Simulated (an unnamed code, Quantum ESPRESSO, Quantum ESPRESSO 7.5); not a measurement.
# CO in line between two C chains: ballistic transmission

Aim: the zero-bias transmission with pwcond for this junction: CO in line between two C chains.

Calculated with Quantum ESPRESSO 7.5; plane-wave DFT, PBE, GBRV ultrasoft pseudopotentials (cross-check by the unnamed code with PAW datasets).

### 1. Set-up

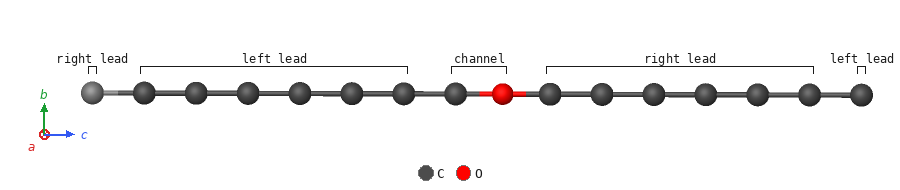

The starting structure, seen from the side, with the c axis across the page (carbon dark grey, oxygen red). Some periodic images of atoms are drawn too.

The cell holds 14 atoms: 13 C and 1 O. Its edges and angles: a = 7.500 Å, b = 7.500 Å, c = 17.690 Å, α = 90.0°, β = 90.0°, γ = 90.0°. Regions: left lead, 6 atoms (6 C); channel, 2 atoms (1 C and 1 O); right lead, 6 atoms (6 C). Vacuum lies along a and b. The structure is stacked along c, and the current runs across the ab planes.

### 2. SCF with pw.x

One periodic cell holds a stretch of lead, the junction and more lead; the atoms stay as built.

Contents of scf.in:

```
&control
  prefix = 'scf'
  outdir = './out'
  pseudo_dir = './pseudo'
  calculation = 'scf'
  tprnfor = .true.
/
&system
  ibrav = 0
  nat = 14
  ntyp = 2
  ecutwfc = 34
  ecutrho = 170
  occupations = 'smearing'
  smearing = 'mv'
  degauss = 0.01
/
&electrons
  conv_thr = 1e-07
  mixing_beta = 0.25
  electron_maxstep = 120
  mixing_mode = 'local-TF'
/
ATOMIC_SPECIES
  C   12.0110  c_pbe_v1.2.uspp.F.UPF
  O   15.9990  o_pbe_v1.2.uspp.F.UPF
CELL_PARAMETERS angstrom
  7.50000000000000 0.00000000000000 0.00000000000000
  0.00000000000000 7.50000000000000 0.00000000000000
  0.00000000000000 0.00000000000000 17.68990000000000
ATOMIC_POSITIONS crystal
  C   0.500000000000 0.500000000000 0.000000000000
  C   0.500000000000 0.500000000000 0.072357673022
  C   0.500000000000 0.500000000000 0.144715346045
  C   0.500000000000 0.500000000000 0.217073019067
  C   0.500000000000 0.500000000000 0.289430692090
  C   0.500000000000 0.500000000000 0.361788365112
  C   0.500000000000 0.500000000000 0.434146038135
  O   0.500000000000 0.500000000000 0.499720179311
  C   0.500000000000 0.500000000000 0.565853961865
  C   0.500000000000 0.500000000000 0.638211634888
  C   0.500000000000 0.500000000000 0.710569307910
  C   0.500000000000 0.500000000000 0.782926980933
  C   0.500000000000 0.500000000000 0.855284653955
  C   0.500000000000 0.500000000000 0.927642326978
K_POINTS automatic
  1 1 3 0 0 0
```

Command:

```console
> OMP_NUM_THREADS=1 mpirun -n 2 pw.x -nk 1 -in scf.in > scf.out
```

What it wrote:

```text
Program PWSCF v.7.5 starts
[citation notice left out]

     Parallel version (MPI & OpenMP), running on       2 processor cores
     Number of MPI processes:                 2
     Threads/MPI process:                     1

     MPI processes distributed on     1 nodes
[...]
Current dimensions of program PWSCF are:
     Max number of different atomic species (ntypx) = 10
     Max number of k-points (npk) =  40000
     Max angular momentum in pseudopotentials (lmaxx) =  4
     Message from routine setup:
     using ibrav=0 with symmetry is DISCOURAGED, use correct ibrav instead

     R & G space division:  proc/nbgrp/npool/nimage =       2
     Subspace diagonalization in iterative solution of the eigenvalue problem:
     a serial algorithm will be used

     Parallelization info
     --------------------
     sticks:   dense  smooth     PW     G-vecs:    dense   smooth      PW
     Min        1354    1088    276               125698    89970   11612
     Max        1355    1089    277               125709    89979   11619
     Sum        2709    2177    553               251407   179949   23231

     Using Slab Decomposition

     bravais-lattice index     =            0
     lattice parameter (alat)  =      14.1729  a.u.
     unit-cell volume          =    6714.9766 (a.u.)^3
     number of atoms/cell      =           14
     number of atomic types    =            2
     number of electrons       =        58.00
     number of Kohn-Sham states=           35
     kinetic-energy cutoff     =      34.0000  Ry
     charge density cutoff     =     170.0000  Ry
     scf convergence threshold =      1.0E-07
     mixing beta               =       0.2500
     number of iterations used =            8  local-TF  mixing
     Exchange-correlation= SLA  PW   PBE  PBE
                           (   1   4   3   4   0   0   0)

     celldm(1)=  14.172946  celldm(2)=   0.000000  celldm(3)=   0.000000
     celldm(4)=   0.000000  celldm(5)=   0.000000  celldm(6)=   0.000000

     crystal axes: (cart. coord. in units of alat)
               a(1) = (   1.000000   0.000000   0.000000 )
               a(2) = (   0.000000   1.000000   0.000000 )
               a(3) = (   0.000000   0.000000   2.358653 )

     reciprocal axes: (cart. coord. in units 2 pi/alat)
               b(1) = (  1.000000  0.000000  0.000000 )
               b(2) = (  0.000000  1.000000  0.000000 )
               b(3) = (  0.000000  0.000000  0.423971 )

     PseudoPot. # 1 for C  read from file:
     ./pseudo/c_pbe_v1.2.uspp.F.UPF
     Pseudo is Ultrasoft + core correction, Zval =  4.0
     Generated by new atomic code, or converted to UPF format
     Using radial grid of  721 points,  4 beta functions with:
                l(1) =   0
                l(2) =   0
                l(3) =   1
                l(4) =   1
     Q(r) pseudized with  8 coefficients,  rinner =    1.100   1.100   1.100

     PseudoPot. # 2 for O  read from file:
     ./pseudo/o_pbe_v1.2.uspp.F.UPF
     Pseudo is Ultrasoft + core correction, Zval =  6.0
     Generated by new atomic code, or converted to UPF format
     Using radial grid of  737 points,  5 beta functions with:
                l(1) =   0
                l(2) =   0
                l(3) =   1
                l(4) =   1
                l(5) =   2
     Q(r) pseudized with  8 coefficients,  rinner =    0.900   0.900   0.900
                                                       0.900   0.900

     atomic species   valence    mass     pseudopotential
     C                 4.00    12.01100     C ( 1.00)
     O                 6.00    15.99900     O ( 1.00)

      8 Sym. Ops. (no inversion) found

   Cartesian axes

     site n.     atom                  positions (alat units)
         1        C      tau(   1) = (   0.5000000   0.5000000   0.0000000  )
         2        C      tau(   2) = (   0.5000000   0.5000000   0.1706667  )
         3        C      tau(   3) = (   0.5000000   0.5000000   0.3413333  )
         4        C      tau(   4) = (   0.5000000   0.5000000   0.5120000  )
         5        C      tau(   5) = (   0.5000000   0.5000000   0.6826667  )
         6        C      tau(   6) = (   0.5000000   0.5000000   0.8533333  )
         7        C      tau(   7) = (   0.5000000   0.5000000   1.0240000  )
         8        O      tau(   8) = (   0.5000000   0.5000000   1.1786667  )
         9        C      tau(   9) = (   0.5000000   0.5000000   1.3346533  )
        10        C      tau(  10) = (   0.5000000   0.5000000   1.5053200  )
        11        C      tau(  11) = (   0.5000000   0.5000000   1.6759867  )
        12        C      tau(  12) = (   0.5000000   0.5000000   1.8466533  )
        13        C      tau(  13) = (   0.5000000   0.5000000   2.0173200  )
        14        C      tau(  14) = (   0.5000000   0.5000000   2.1879867  )

     number of k points=     2  Marzari-Vanderbilt smearing, width (Ry)=  0.0100
                       cart. coord. in units 2pi/alat
        k(    1) = (   0.0000000   0.0000000   0.0000000), wk =   0.6666667
        k(    2) = (   0.0000000   0.0000000   0.1413236), wk =   1.3333333

     Dense  grid:   251407 G-vectors     FFT dimensions: (  60,  60, 144)

     Smooth grid:   179949 G-vectors     FFT dimensions: (  54,  54, 125)

     Estimated max dynamical RAM per process >     388.49 MB

     Estimated total dynamical RAM >     776.97 MB

     Initial potential from superposition of free atoms

     starting charge      57.9995, renormalised to      58.0000

     negative rho (up, down):  1.901E-04 0.000E+00
     Starting wfcs are   56 randomized atomic wfcs

     total cpu time spent up to now is        2.7 secs

     per-process dynamical memory:   109.8 Mb

     Self-consistent Calculation

     iteration #  1     ecut=    34.00 Ry     beta= 0.25
     Davidson diagonalization with overlap
     ethr =  1.00E-02,  avg # of iterations =  2.0

     negative rho (up, down):  8.560E-07 0.000E+00

     total cpu time spent up to now is        8.5 secs

     total energy              =    -181.02449607 Ry
     estimated scf accuracy    <       2.45750115 Ry

     iteration #  2     ecut=    34.00 Ry     beta= 0.25
[...]
total energy              =    -180.17897670 Ry
     estimated scf accuracy    <       1.72039786 Ry

     iteration #  3     ecut=    34.00 Ry     beta= 0.25
[...]
total energy              =    -180.42597850 Ry
     estimated scf accuracy    <       0.13539704 Ry

     iteration #  4     ecut=    34.00 Ry     beta= 0.25
[...]
total energy              =    -180.37370711 Ry
     estimated scf accuracy    <       0.09742556 Ry

     iteration #  5     ecut=    34.00 Ry     beta= 0.25
[...]
total energy              =    -180.39398652 Ry
     estimated scf accuracy    <       0.05610799 Ry

     iteration #  6     ecut=    34.00 Ry     beta= 0.25
[...]
total energy              =    -180.38374395 Ry
     estimated scf accuracy    <       0.03717633 Ry

     iteration #  7     ecut=    34.00 Ry     beta= 0.25
[...]
negative rho (up, down):  9.727E-06 0.000E+00

[...]
total energy              =    -180.38881655 Ry
     estimated scf accuracy    <       0.00767441 Ry

     iteration #  8     ecut=    34.00 Ry     beta= 0.25
[...]
negative rho (up, down):  1.174E-02 0.000E+00

[...]
total energy              =    -180.38904744 Ry
     estimated scf accuracy    <       0.00478104 Ry

     iteration #  9     ecut=    34.00 Ry     beta= 0.25
[...]
negative rho (up, down):  1.307E-02 0.000E+00

[...]
total energy              =    -180.39034665 Ry
     estimated scf accuracy    <       0.00234110 Ry

     iteration # 10     ecut=    34.00 Ry     beta= 0.25
[...]
negative rho (up, down):  9.688E-03 0.000E+00

[...]
total energy              =    -180.39004068 Ry
     estimated scf accuracy    <       0.00186679 Ry

     iteration # 11     ecut=    34.00 Ry     beta= 0.25
[...]
negative rho (up, down):  1.090E-02 0.000E+00

[...]
total energy              =    -180.39010303 Ry
     estimated scf accuracy    <       0.00051076 Ry

     iteration # 12     ecut=    34.00 Ry     beta= 0.25
[...]
negative rho (up, down):  5.950E-03 0.000E+00

[...]
total energy              =    -180.39007222 Ry
     estimated scf accuracy    <       0.00009251 Ry

     iteration # 13     ecut=    34.00 Ry     beta= 0.25
[...]
negative rho (up, down):  3.267E-03 0.000E+00

[...]
total energy              =    -180.39004922 Ry
     estimated scf accuracy    <       0.00004145 Ry

     iteration # 14     ecut=    34.00 Ry     beta= 0.25
[...]
negative rho (up, down):  2.407E-03 0.000E+00

[...]
total energy              =    -180.39004045 Ry
     estimated scf accuracy    <       0.00003766 Ry

     iteration # 15     ecut=    34.00 Ry     beta= 0.25
[...]
negative rho (up, down):  1.417E-03 0.000E+00

[...]
total energy              =    -180.39003152 Ry
     estimated scf accuracy    <       0.00001565 Ry

     iteration # 16     ecut=    34.00 Ry     beta= 0.25
[...]
negative rho (up, down):  1.288E-03 0.000E+00

[...]
total energy              =    -180.39003418 Ry
     estimated scf accuracy    <       0.00000139 Ry

     iteration # 17     ecut=    34.00 Ry     beta= 0.25
[...]
negative rho (up, down):  9.739E-04 0.000E+00

[...]
total energy              =    -180.39003459 Ry
     estimated scf accuracy    <       0.00000053 Ry

     iteration # 18     ecut=    34.00 Ry     beta= 0.25
[...]
negative rho (up, down):  1.024E-03 0.000E+00

[...]
total energy              =    -180.39003461 Ry
     estimated scf accuracy    <       0.00000024 Ry

     iteration # 19     ecut=    34.00 Ry     beta= 0.25
[...]
negative rho (up, down):  1.214E-03 0.000E+00

[...]
End of self-consistent calculation

          k = 0.0000 0.0000 0.0000 ( 22519 PWs)   bands (ev):

   -31.8632 -22.9899 -19.5313 -19.3411 -19.0700 -18.4891 -17.9573 -17.0881
   -16.4033 -15.4668 -14.6665 -14.2291 -14.2291 -13.7674 -13.0699 -12.5335
    -8.5403  -8.5403  -8.4914  -8.4914  -7.5841  -7.5841  -7.3038  -7.3038
    -5.5726  -5.5726  -5.1771  -5.1771  -2.7060  -2.7060  -2.1926  -2.1926
    -0.3192   0.7530   0.7530

          k = 0.0000 0.0000 0.1413 ( 22474 PWs)   bands (ev):

   -31.8631 -22.9898 -19.5159 -19.3833 -19.0115 -18.5607 -17.8782 -17.1732
   -16.3177 -15.5382 -14.6146 -14.2291 -14.2291 -13.7990 -13.0547 -12.5373
    -8.6331  -8.6331  -8.2956  -8.2956  -7.9064  -7.9064  -6.8844  -6.8844
    -6.1423  -6.1423  -4.5145  -4.5145  -3.4864  -3.4864  -1.3595  -1.3595
    -0.3176  -0.0592  -0.0592

     the Fermi energy is    -3.4217 ev

!    total energy              =    -180.39003442 Ry
     estimated scf accuracy    <       0.00000009 Ry
     smearing contrib. (-TS)   =      -0.00233190 Ry
     internal energy E=F+TS    =    -180.38770253 Ry

     The total energy is F=E-TS. E is the sum of the following terms:
     one-electron contribution =    -412.55572925 Ry
     hartree contribution      =     212.91840821 Ry
     xc contribution           =     -53.55198225 Ry
     ewald contribution        =      72.80160077 Ry

     convergence has been achieved in  19 iterations

     negative rho (up, down):  1.214E-03 0.000E+00

     Forces acting on atoms (cartesian axes, Ry/au):

     atom    1 type  1   force =     0.00000000    0.00000000    0.00001912
     atom    2 type  1   force =     0.00000000    0.00000000    0.01079098
     atom    3 type  1   force =     0.00000000    0.00000000   -0.02407211
     atom    4 type  1   force =     0.00000000    0.00000000    0.04029540
     atom    5 type  1   force =     0.00000000    0.00000000   -0.06677614
     atom    6 type  1   force =     0.00000000    0.00000000    0.12246511
     atom    7 type  1   force =     0.00000000    0.00000000   -0.39281010
     atom    8 type  2   force =     0.00000000    0.00000000    0.04177144
     atom    9 type  1   force =     0.00000000    0.00000000    0.35199676
     atom   10 type  1   force =     0.00000000    0.00000000   -0.12361663
     atom   11 type  1   force =     0.00000000    0.00000000    0.06703578
     atom   12 type  1   force =     0.00000000    0.00000000   -0.04037637
     atom   13 type  1   force =     0.00000000    0.00000000    0.02410951
     atom   14 type  1   force =     0.00000000    0.00000000   -0.01083275

     Total force =     0.569058     Total SCF correction =     0.000289

[...]
=------------------------------------------------------------------------------=
   JOB DONE.
=------------------------------------------------------------------------------=
```

The job ended after 98 s (2 MPI ranks of Arm Neoverse N1, shared host; peak memory 0.77 GiB).

Numbers from this step:

* free energy: -2454.3315 eV
* Fermi energy: -3.422 eV

The program's own clock; routines nest. Time by routine:

```
     routine  wall time (s)  calls
       PWSCF          97.57      1
   electrons          93.47      1
     c_bands          44.21     19
     cegterg          43.24     38
       h_psi          34.82    143
        fftw          32.53   7852
    vloc_psi          28.88    143
     mix_rho           18.8     19
    sum_band          17.93     19
        ffts          11.88   1923
        newd             10     20
      calbec           4.34    189
  add_vuspsi           2.95    143
h_psi:calbec           2.93    143
```

The run needed 19 iterations to bring the estimated error under 1e-07 Ry; the largest force on any atom, held or free, is 10.10 eV/Å.

(Continued in part 2 of 4.)

[Logs are printed without paths, hosts, clocks, repeated set-up lines and the standing remarks that a program may print on its own settings, such as how far it seeks lower states.]

[Hosts, paths, dates, database ids (printed as entryN), source tags and the programs' standing remarks are cut or masked in the printed files.]

[Maps of the electrostatic potential energy from the unnamed code leave out the sawtooth potential of an applied field or a dipole correction, so their vacuum need not be flat; planar profiles and work functions include it.]
